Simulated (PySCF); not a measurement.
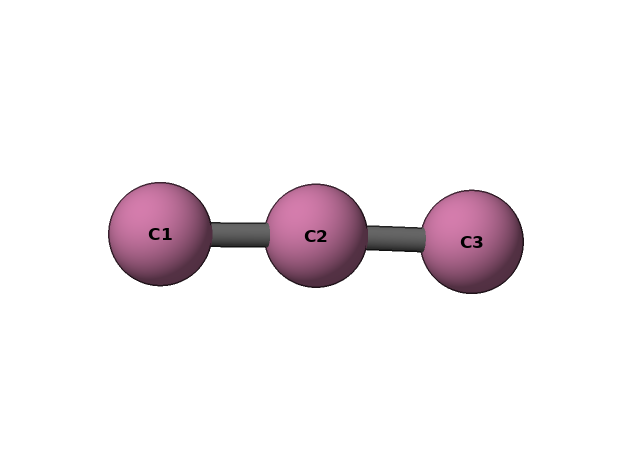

The questions are on isotropic NMR shieldings of the C atoms. The computed structure is the end point of a GFN2-xTB optimisation. No frequency run is at hand to confirm it as a minimum. Properties computed with GIAO PBE0/pcSseg-1 NMR shielding, non-relativistic, gas phase (PySCF 2.14.0).

List the isotropic NMR shieldings of the C atoms.

```
atom  σ (ppm)
  C1   −194.0
  C2     28.1
  C3   −193.9
```

Run time: the PBE0/pcSseg-1 NMR shielding run behind this (3 atoms in its input) needed 1.5 s of wall time on one thread (processor not recorded).
